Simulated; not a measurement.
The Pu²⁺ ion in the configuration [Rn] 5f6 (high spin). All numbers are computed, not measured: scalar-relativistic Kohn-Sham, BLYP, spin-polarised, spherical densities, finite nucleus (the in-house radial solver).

```
Z 94
configuration [Rn] 5f6
relativity scalar-relativistic
functional b88,lyp
spin polarised
nucleus finite rms 5.8948 fm
c 137.035999084
```

Wanted: the number of electrons inside radius r (solid) and the radial density 4πr²ρ (dashed).

The count levels off at 92 electrons. Half of them lie within 0.331 bohr, 90 % within 1.33 bohr and 99 % within 2.60 bohr. The radial density has minima at 0.0167, 0.0724 and 0.201 bohr, where the count stands at 1.8, 10.8 and 30.1; these part the shells that the density resolves.

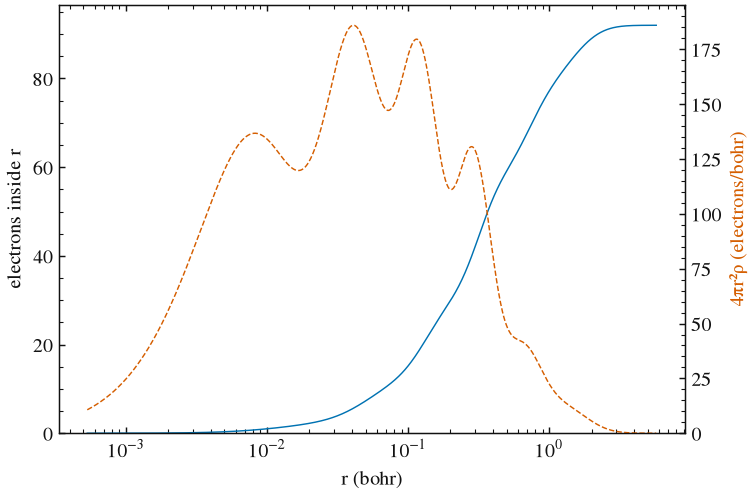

Cost: the run behind this took 0.35 s of wall time on one thread (processor not recorded).
